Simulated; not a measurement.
**Geometry relaxation, with input and output: CH₅LiOSi (part 3 of 3)**

CH₅LiOSi; RKS PBE-D4/def2-SVP.

Geometry of the input (Å):
```
Li 0.9734  -0.6195  -0.5239
O  -1.3225  0.1064  1.1067
Si -0.3395  0.6318  -0.0404
C  -2.3550  -0.3559  2.2630
H  0.3845  1.8835  0.3695
H  -1.0824  0.9884  -1.2974
H  0.3117  -1.9577  -1.0711
H  1.8887  -0.9952  0.7208
H  1.9132  -0.0345  -1.6653
```

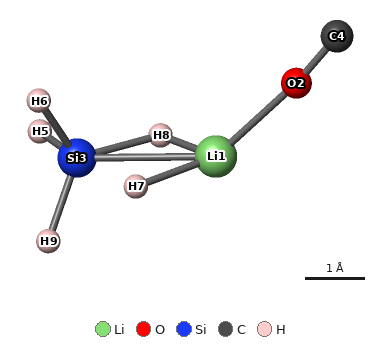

The geometry at step 55 of the log (ball-and-stick view, seen at a tilt; atoms are numbered from 1 in the order of the input).

**Trajectory as extended XYZ, continued**
```
9
Properties=species:S:1:pos:R:3:forces:R:3 step=40 energy=-11232.32351
Li    0.3535   -1.4605    0.5075   -0.0280   0.0638   0.0129
O    -1.2769   -1.2702    1.7091    0.2423  -0.1302  -0.1331
Si    0.5918    0.6595   -0.7981    0.2141   0.1194   0.0690
C    -2.2129   -0.9033    2.2573   -0.2615   0.0830   0.1553
H     1.0971    2.0551   -0.3052   -0.0676  -0.2271  -0.0883
H    -0.7033    1.1173   -1.4581    0.0140   0.0594   0.0657
H    -0.1183   -0.9317   -0.9542    0.0224  -0.0920  -0.0278
H     0.9702    0.0917    0.7086   -0.0405   0.0963  -0.1690
H     1.6710    0.2892   -1.8050   -0.0952   0.0275   0.1153
9
Properties=species:S:1:pos:R:3:forces:R:3 step=41 energy=-11232.31940 accepted=F
Li    0.3180   -1.3921    0.5229   -0.0989   0.0116   0.0604
O    -1.3234   -1.3119    1.7280   -1.7371   0.4459   1.1647
Si    0.6302    0.6864   -0.8197    0.1986   0.1097  -0.0176
C    -2.2797   -1.0562    2.3504    1.7765  -0.4860  -1.1724
H     1.2168    2.0826   -0.4148   -0.1040  -0.2562  -0.0417
H    -0.6909    1.1498   -1.4160    0.0580   0.0658   0.0610
H    -0.0969   -0.9239   -0.9724    0.0261  -0.0827   0.0121
H     0.9139    0.1772    0.7076   -0.0191   0.1155  -0.1701
H     1.6841    0.2353   -1.8241   -0.1002   0.0763   0.1035
9
Properties=species:S:1:pos:R:3:forces:R:3 step=42 energy=-11232.34365
Li    0.3246   -1.4135    0.5252   -0.0290   0.0523   0.0179
O    -1.2965   -1.3411    1.7558    0.1028  -0.0290  -0.0657
Si    0.6146    0.6776   -0.8162    0.0609   0.0012   0.0310
C    -2.2464   -0.9769    2.2855   -0.1047   0.0075   0.0688
H     1.1576    2.0557   -0.3762    0.0403   0.0129  -0.0007
H    -0.6853    1.1594   -1.4393   -0.0270   0.0058   0.0257
H    -0.1133   -0.9268   -0.9594    0.0048  -0.0775  -0.0318
H     0.9372    0.1547    0.6942   -0.0303   0.0253  -0.0560
H     1.6796    0.2582   -1.8077   -0.0178   0.0016   0.0108
9
Properties=species:S:1:pos:R:3:forces:R:3 step=44 energy=-11232.35685
Li    0.2333   -1.3026    0.5783   -0.0610  -0.0073   0.0026
O    -1.3585   -1.4289    1.8252   -0.7012   0.2317   0.3530
Si    0.6948    0.7074   -0.8541   -0.1675   0.1527  -0.0553
C    -2.3495   -1.1637    2.3585    0.7088  -0.2259  -0.3650
H     1.3224    2.0937   -0.5317    0.0149  -0.1223   0.0515
H    -0.6666    1.1930   -1.3184    0.0610  -0.0230  -0.0206
H    -0.0658   -0.9610   -0.9825    0.1150  -0.0064   0.0090
H     0.8652    0.2744    0.6755    0.0892   0.0397  -0.0087
H     1.6969    0.2350   -1.8889   -0.0594  -0.0393   0.0335
9
Properties=species:S:1:pos:R:3:forces:R:3 step=45 energy=-11232.36899
Li    0.0972   -1.2363    0.5831    0.0956   0.0901   0.0247
O    -1.4294   -1.4155    1.8571   -0.1116   0.0267   0.0386
Si    0.7209    0.7047   -0.8793    0.1084   0.1251  -0.0827
C    -2.3877   -1.2778    2.4775    0.0767  -0.0319  -0.0312
H     1.3557    2.0811   -0.5382   -0.0203  -0.0407  -0.0028
H    -0.6440    1.1840   -1.3341    0.0028  -0.0207   0.0224
H     0.0582   -0.9576   -1.0083   -0.0526  -0.0552  -0.0412
H     0.9036    0.2958    0.6603   -0.0619  -0.0856   0.0362
H     1.6976    0.2689   -1.9563   -0.0372  -0.0078   0.0360
9
Properties=species:S:1:pos:R:3:forces:R:3 step=47 energy=-11232.37536
Li    0.0898   -1.1483    0.6192   -0.0094  -0.0238   0.0066
O    -1.4459   -1.4478    1.8877   -0.1232   0.0293   0.0506
Si    0.7446    0.7235   -0.9012   -0.0506  -0.0060   0.0214
C    -2.4206   -1.4060    2.4966    0.1224  -0.0252  -0.0607
H     1.4226    2.0772   -0.5887    0.0187   0.0222  -0.0007
H    -0.6112    1.2225   -1.3537    0.0012   0.0121  -0.0087
H     0.0093   -0.9443   -0.9890    0.0270   0.0150   0.0224
H     0.8877    0.3486    0.6563    0.0065  -0.0032  -0.0258
H     1.6959    0.2220   -1.9653    0.0074  -0.0203  -0.0050
9
Properties=species:S:1:pos:R:3:forces:R:3 step=48 energy=-11232.37715
Li    0.0515   -1.1255    0.6186    0.0192  -0.0096  -0.0193
O    -1.4488   -1.4506    1.8915    0.0836   0.0107  -0.0715
Si    0.7468    0.7294   -0.9087   -0.0232  -0.0054   0.0274
C    -2.3947   -1.4693    2.5414   -0.1115  -0.0167   0.0875
H     1.4418    2.0749   -0.5941    0.0152   0.0154  -0.0041
H    -0.5812    1.2507   -1.4125   -0.0161   0.0071  -0.0032
H    -0.0186   -0.9211   -0.9892    0.0113   0.0109   0.0071
H     0.8593    0.3644    0.6538    0.0050   0.0075  -0.0152
H     1.7160    0.1944   -1.9389    0.0166  -0.0200  -0.0087
9
Properties=species:S:1:pos:R:3:forces:R:3 step=49 energy=-11232.37725
Li    0.0447   -1.1240    0.6144    0.0158  -0.0086  -0.0146
O    -1.4527   -1.4509    1.8954    0.1360   0.0116  -0.1103
Si    0.7485    0.7298   -0.9102   -0.0195  -0.0020   0.0252
C    -2.3934   -1.4740    2.5517   -0.1592  -0.0174   0.1218
H     1.4435    2.0748   -0.5932    0.0135   0.0139  -0.0036
H    -0.5784    1.2521   -1.4166   -0.0147   0.0050  -0.0029
H    -0.0153   -0.9208   -0.9939    0.0082   0.0103   0.0072
H     0.8549    0.3649    0.6528    0.0045   0.0068  -0.0146
H     1.7203    0.1955   -1.9385    0.0154  -0.0195  -0.0081
9
Properties=species:S:1:pos:R:3:forces:R:3 step=51 energy=-11232.37872
Li    0.0245   -1.0974    0.6182   -0.0006   0.0020   0.0149
O    -1.4770   -1.4588    1.9015    0.0003   0.0054  -0.0009
Si    0.7576    0.7375   -0.9175   -0.0023   0.0049  -0.0048
C    -2.3987   -1.5372    2.5831    0.0024  -0.0079  -0.0006
H     1.4685    2.0817   -0.6241    0.0005  -0.0077   0.0088
H    -0.5665    1.2669   -1.4263    0.0030   0.0023  -0.0075
H    -0.0239   -0.9054   -0.9887   -0.0013   0.0021   0.0000
H     0.8577    0.3878    0.6465   -0.0023   0.0001  -0.0044
H     1.7298    0.1723   -1.9307    0.0003  -0.0012  -0.0055
9
Properties=species:S:1:pos:R:3:forces:R:3 step=52 energy=-11232.37758 accepted=F
Li   -0.0126   -1.0595    0.6224   -0.0111   0.0196   0.0274
O    -1.4998   -1.4688    1.9176   -0.4238  -0.0757   0.3543
Si    0.7673    0.7439   -0.9338    0.0141   0.0167   0.0201
C    -2.3918   -1.6199    2.6345    0.4471   0.0750  -0.3664
H     1.4987    2.0774   -0.6350   -0.0077  -0.0096  -0.0352
H    -0.5388    1.2928   -1.4716    0.0259  -0.0107  -0.0033
H    -0.0428   -0.8848   -0.9855    0.0001   0.0083  -0.0336
H     0.8421    0.4183    0.6355   -0.0172  -0.0332   0.0233
H     1.7496    0.1479   -1.9221   -0.0274   0.0095   0.0133
9
Properties=species:S:1:pos:R:3:forces:R:3 step=53 energy=-11232.37928
Li    0.0113   -1.0768    0.6290    0.0003   0.0089  -0.0016
O    -1.4799   -1.4683    1.9086   -0.1000  -0.0103   0.0803
Si    0.7591    0.7428   -0.9228    0.0146  -0.0134  -0.0222
C    -2.3940   -1.5825    2.5973    0.1004   0.0066  -0.0766
H     1.4894    2.0778   -0.6343   -0.0076  -0.0051   0.0012
H    -0.5492    1.2869   -1.4581    0.0076  -0.0079   0.0082
H    -0.0407   -0.8904   -0.9796   -0.0146   0.0078  -0.0029
H     0.8458    0.4061    0.6449   -0.0018   0.0045   0.0083
H     1.7304    0.1517   -1.9231    0.0011   0.0088   0.0054
9
Properties=species:S:1:pos:R:3:forces:R:3 step=55 energy=-11232.37975
Li   -0.0007   -1.0628    0.6299   -0.0023   0.0029  -0.0021
O    -1.4816   -1.4728    1.9157   -0.0384  -0.0047   0.0321
Si    0.7622    0.7437   -0.9268    0.0053  -0.0016  -0.0065
C    -2.3909   -1.6051    2.6063    0.0380   0.0005  -0.0286
H     1.4970    2.0762   -0.6395   -0.0026  -0.0031  -0.0015
H    -0.5404    1.2928   -1.4698    0.0049  -0.0021   0.0007
H    -0.0514   -0.8823   -0.9801   -0.0041   0.0044   0.0024
H     0.8408    0.4145    0.6436   -0.0009   0.0015   0.0023
H     1.7371    0.1431   -1.9175    0.0000   0.0023   0.0012
9
Properties=species:S:1:pos:R:3:forces:R:3 step=56 energy=-11232.38005
Li   -0.0121   -1.0500    0.6318   -0.0038   0.0003  -0.0022
O    -1.4839   -1.4778    1.9227   -0.0192  -0.0036   0.0161
Si    0.7652    0.7453   -0.9301   -0.0006   0.0014  -0.0014
C    -2.3888   -1.6277    2.6152    0.0190  -0.0009  -0.0134
H     1.5053    2.0753   -0.6461    0.0009  -0.0028   0.0012
H    -0.5312    1.2996   -1.4821    0.0023  -0.0004  -0.0018
H    -0.0602   -0.8743   -0.9790    0.0000   0.0017   0.0021
H     0.8360    0.4221    0.6424    0.0021   0.0058  -0.0014
H     1.7418    0.1347   -1.9128   -0.0007  -0.0015   0.0008
9
Properties=species:S:1:pos:R:3:forces:R:3 step=58 energy=-11232.38086
Li   -0.0561   -1.0010    0.6391   -0.0095  -0.0035   0.0025
O    -1.4921   -1.4987    1.9479   -0.1088  -0.0301   0.0827
Si    0.7750    0.7522   -0.9423   -0.0039   0.0030   0.0027
C    -2.3794   -1.7132    2.6481    0.1126   0.0263  -0.0850
H     1.5401    2.0703   -0.6702    0.0037  -0.0019   0.0046
H    -0.4970    1.3270   -1.5300    0.0048  -0.0030  -0.0008
H    -0.0906   -0.8451   -0.9743    0.0049   0.0008   0.0012
H     0.8164    0.4551    0.6382    0.0045   0.0110  -0.0140
H     1.7559    0.1007   -1.8946   -0.0082  -0.0026   0.0062
9
Properties=species:S:1:pos:R:3:forces:R:3 step=59 energy=-11232.38106
Li   -0.0843   -0.9695    0.6429   -0.0128  -0.0041   0.0053
O    -1.4962   -1.5127    1.9629   -0.1897  -0.0588   0.1468
Si    0.7814    0.7568   -0.9502   -0.0126  -0.0010   0.0134
C    -2.3715   -1.7645    2.6674    0.1971   0.0567  -0.1534
H     1.5619    2.0667   -0.6816    0.0029  -0.0029  -0.0078
H    -0.4767    1.3412   -1.5593    0.0168   0.0022  -0.0005
H    -0.1105   -0.8259   -0.9722    0.0107  -0.0031   0.0014
H     0.8037    0.4773    0.6347    0.0034   0.0050  -0.0183
H     1.7641    0.0780   -1.8825   -0.0158   0.0058   0.0132
9
Properties=species:S:1:pos:R:3:forces:R:3 step=60 energy=-11232.38122
Li   -0.1004   -0.9543    0.6440   -0.0135  -0.0066   0.0055
O    -1.4994   -1.5205    1.9699   -0.1506  -0.0501   0.1158
Si    0.7813    0.7600   -0.9526    0.0379  -0.0168  -0.0020
C    -2.3667   -1.7884    2.6777    0.1590   0.0490  -0.1240
H     1.5744    2.0638   -0.6911   -0.0052   0.0008   0.0050
H    -0.4663    1.3556   -1.5721    0.0052  -0.0223   0.0068
H    -0.1097   -0.8238   -0.9730   -0.0185   0.0176   0.0102
H     0.7954    0.4882    0.6338   -0.0054   0.0125  -0.0211
H     1.7635    0.0666   -1.8747   -0.0090   0.0159   0.0039
9
Properties=species:S:1:pos:R:3:forces:R:3 step=62 energy=-11232.38220
Li   -0.1544   -0.9073    0.6449   -0.0063   0.0032  -0.0001
O    -1.5074   -1.5453    1.9887    0.0078   0.0038  -0.0124
Si    0.7944    0.7648   -0.9628   -0.0112   0.0023   0.0098
C    -2.3443   -1.8563    2.7122    0.0018  -0.0013   0.0034
H     1.6054    2.0582   -0.7025    0.0004  -0.0042  -0.0126
H    -0.4323    1.3694   -1.6134    0.0118   0.0025  -0.0011
H    -0.1377   -0.7957   -0.9733    0.0031  -0.0046   0.0022
H     0.7705    0.5204    0.6257   -0.0015  -0.0070   0.0030
H     1.7779    0.0391   -1.8574   -0.0058   0.0052   0.0078
9
Properties=species:S:1:pos:R:3:forces:R:3 step=63 energy=-11232.38246
Li   -0.1991   -0.8687    0.6446   -0.0069   0.0045   0.0012
O    -1.5128   -1.5654    2.0035   -0.0606  -0.0218   0.0496
Si    0.8024    0.7697   -0.9696   -0.0161   0.0022  -0.0021
C    -2.3247   -1.9130    2.7403    0.0753   0.0291  -0.0638
H     1.6325    2.0526   -0.7158   -0.0036  -0.0103  -0.0073
H    -0.4034    1.3863   -1.6486    0.0183  -0.0011   0.0037
H    -0.1578   -0.7752   -0.9747    0.0047  -0.0036   0.0021
H     0.7479    0.5467    0.6211    0.0005  -0.0064   0.0022
H     1.7871    0.0143   -1.8388   -0.0115   0.0074   0.0144
9
Properties=species:S:1:pos:R:3:forces:R:3 step=64 energy=-11232.38260
Li   -0.2082   -0.8616    0.6428   -0.0077   0.0015   0.0048
O    -1.5126   -1.5683    2.0049   -0.0468  -0.0160   0.0380
Si    0.8029    0.7702   -0.9699   -0.0099   0.0038  -0.0082
C    -2.3182   -1.9221    2.7453    0.0606   0.0232  -0.0514
H     1.6370    2.0506   -0.7173   -0.0039  -0.0073  -0.0032
H    -0.3973    1.3896   -1.6557    0.0143  -0.0012   0.0036
H    -0.1624   -0.7719   -0.9763    0.0041  -0.0003   0.0053
H     0.7425    0.5514    0.6211   -0.0019  -0.0083  -0.0004
H     1.7884    0.0094   -1.8330   -0.0088   0.0045   0.0116
9
Properties=species:S:1:pos:R:3:forces:R:3 step=66 energy=-11232.38303
Li   -0.2968   -0.7962    0.6261   -0.0125  -0.0134   0.0237
O    -1.5073   -1.5948    2.0177   -0.1420  -0.0711   0.1463
Si    0.8097    0.7758   -0.9768   -0.0137  -0.0051  -0.0169
C    -2.2504   -2.0072    2.7946    0.1502   0.0783  -0.1548
H     1.6762    2.0325   -0.7206    0.0004   0.0036   0.0037
H    -0.3369    1.4180   -1.7306    0.0177  -0.0025   0.0069
H    -0.2133   -0.7300   -0.9895    0.0088   0.0066  -0.0034
H     0.6863    0.5911    0.6156    0.0010  -0.0017  -0.0141
H     1.8045   -0.0420   -1.7746   -0.0100   0.0053   0.0085
9
Properties=species:S:1:pos:R:3:forces:R:3 step=67 energy=-11232.38320
Li   -0.2896   -0.8033    0.6287   -0.0060  -0.0056   0.0112
O    -1.5085   -1.5920    2.0180   -0.0632  -0.0281   0.0626
Si    0.8078    0.7758   -0.9775    0.0071  -0.0139  -0.0010
C    -2.2561   -1.9998    2.7911    0.0703   0.0339  -0.0700
H     1.6721    2.0338   -0.7183    0.0000   0.0025  -0.0023
H    -0.3407    1.4199   -1.7261    0.0065  -0.0137   0.0068
H    -0.2048   -0.7358   -0.9879   -0.0077   0.0118  -0.0083
H     0.6904    0.5863    0.6144   -0.0026   0.0022  -0.0028
H     1.8016   -0.0376   -1.7805   -0.0043   0.0109   0.0040
9
Properties=species:S:1:pos:R:3:forces:R:3 step=69 energy=-11232.38334
Li   -0.2928   -0.8026    0.6280   -0.0021  -0.0023   0.0050
O    -1.5073   -1.5906    2.0172   -0.0276  -0.0106   0.0259
Si    0.8078    0.7754   -0.9770    0.0029  -0.0067  -0.0002
C    -2.2512   -2.0018    2.7913    0.0308   0.0133  -0.0293
H     1.6726    2.0331   -0.7176    0.0002   0.0013  -0.0011
H    -0.3382    1.4191   -1.7289    0.0035  -0.0059   0.0026
H    -0.2094   -0.7324   -0.9891   -0.0039   0.0056  -0.0033
H     0.6881    0.5867    0.6146   -0.0019   0.0003  -0.0016
H     1.8025   -0.0395   -1.7766   -0.0018   0.0050   0.0020
9
Properties=species:S:1:pos:R:3:forces:R:3 step=70 energy=-11232.38343
Li   -0.2990   -0.7987    0.6272   -0.0013  -0.0005  -0.0003
O    -1.5086   -1.5876    2.0165    0.0005   0.0003  -0.0005
Si    0.8080    0.7751   -0.9769    0.0005   0.0002   0.0002
C    -2.2422   -2.0099    2.7939    0.0004  -0.0009   0.0007
H     1.6747    2.0316   -0.7171    0.0000  -0.0004   0.0000
H    -0.3331    1.4196   -1.7349    0.0005   0.0000  -0.0007
H    -0.2155   -0.7277   -0.9904   -0.0006   0.0007   0.0003
H     0.6840    0.5885    0.6145   -0.0002   0.0009  -0.0001
H     1.8039   -0.0435   -1.7708    0.0001  -0.0004   0.0004
```

**Results in brief**

```tsv
quantity	value
outcome	converged
total energy	−11232.3835 eV
mean-field energy	−11232.2769 eV
dispersion energy	−0.1065 eV
SCF solution under orbital rotations	stable
largest force (length of the vector) at the end	0.001 eV/Å
dipole moment	5.79 D
hardware	2 threads of Arm Neoverse V2, 23 GiB of memory available, shared host
wall time	1.9 min (CPU time 3.6 min)
peak memory	0.16 GiB
```
